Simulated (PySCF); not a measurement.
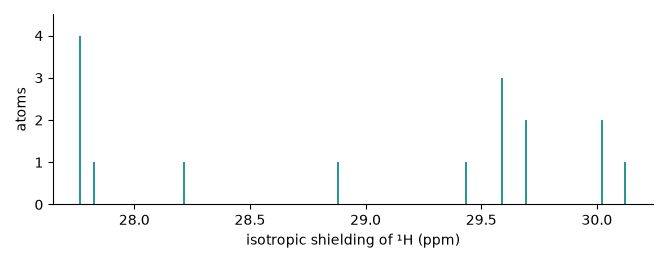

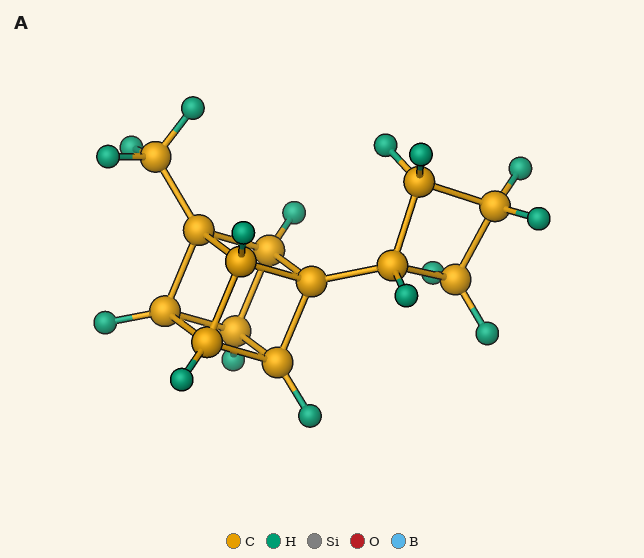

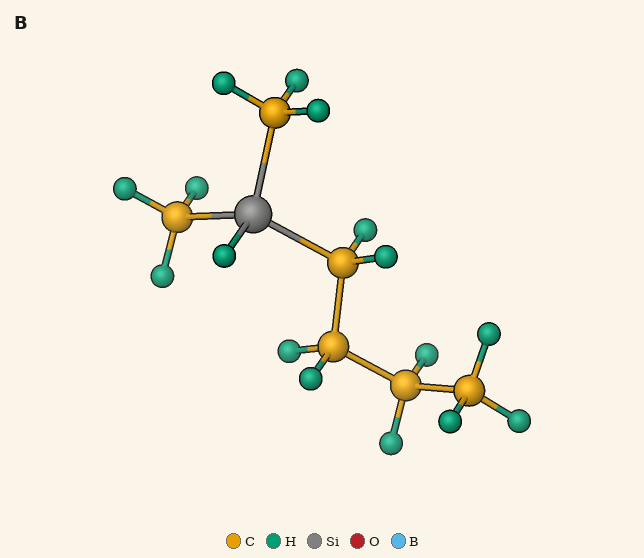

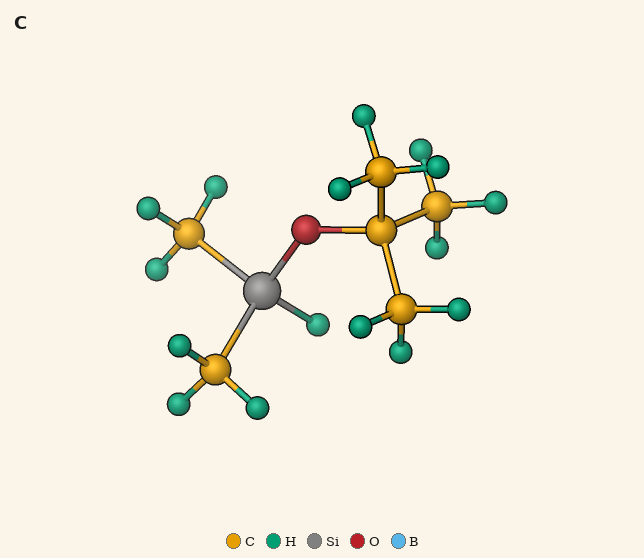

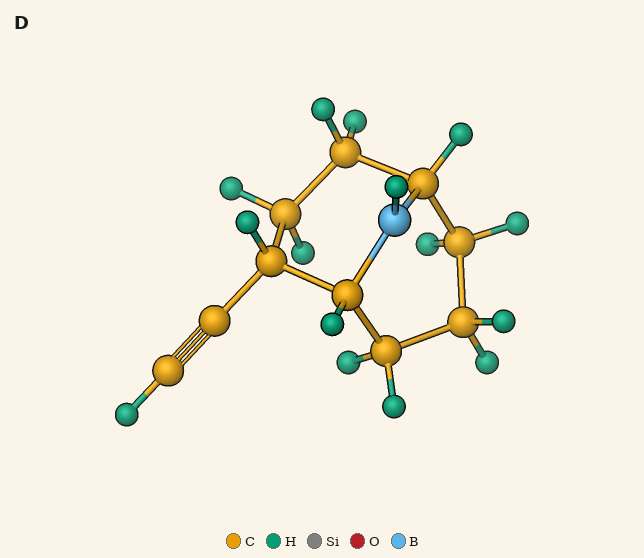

The sticks are computed shieldings of one of the molecules, for one fixed geometry (PBE0-D3(BJ)/def2-SVP) with near-equal lines merged to their mean. Low shielding means a high chemical shift. Method: GIAO PBE0/pcSseg-1 NMR shielding, non-relativistic, gas phase (PySCF 2.14.0).

**Which molecule gives this pattern?**

A, `C[C@]12[C@H]3[C@@H]4[C@@H]5[C@H]3[C@H]1[C@]5(C1CCC1)[C@@H]42`. Its 16 H atoms give lines at 27.77 (4 atoms), 27.83, 28.22, 28.88, 29.43, 29.59 (3 atoms), 29.69 (2 atoms), 30.02 (2 atoms), 30.12 ppm.

Run times: 4 timed runs behind this (PBE0/pcSseg-1 NMR shielding; inputs of 23 to 29 atoms) took 26 to 55 s of wall time each, on 2 threads of various Intel Xeon processors. The hosts were shared with other jobs, which can slow a run.
